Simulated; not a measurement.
# Simulated scanning tunnelling microscopy of two layers of 1T-MnSeTe

Constant-current images of two layers of 1T-MnSeTe, simulated with LDA, 18 × 18 k-points in the plane, at a sample bias of −2 V and +2 V. Heights count from the topmost atom.

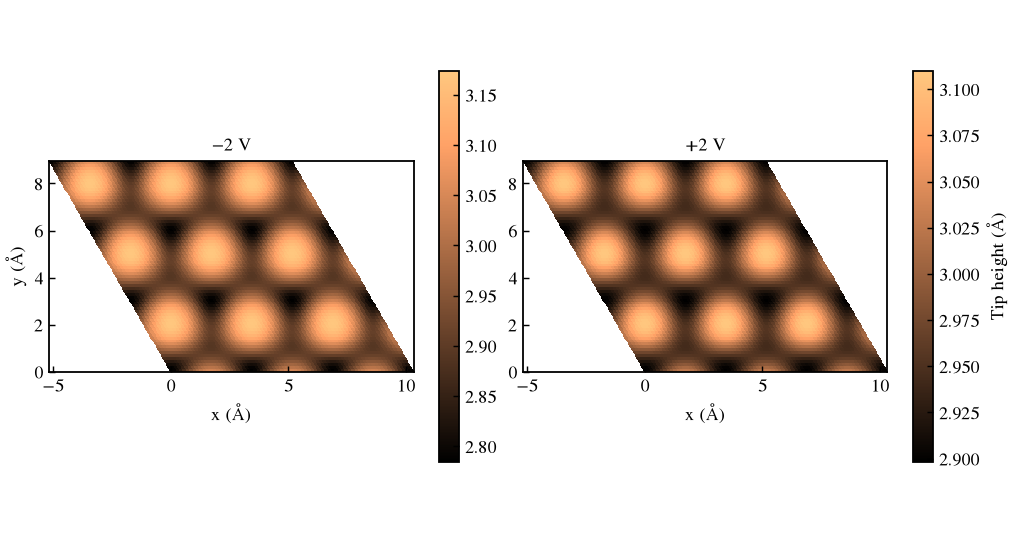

At −2 V, where electrons tunnel out of filled states of the sample, the tip stands highest over a Se atom of the outermost layer, and its height varies by 0.39 Å. At +2 V, where electrons tunnel into empty states of the sample, the tip stands highest over a Se atom of the outermost layer, and its height varies by 0.21 Å. Both polarities show the maximum at the same kind of site. The images rest on the density of states at the tip's centre (Tersoff–Hamann), without a real tip's shape or forces. The sheet is a model: the run doesn't tell whether it can be made.

Run time: 4.1 min on 4 threads of Arm Neoverse N1, shared host (SCF and DOS, LDA, spin-polarised, MnTeSe, 6 atoms, k-mesh 18×18×1, cutoff 420 eV).
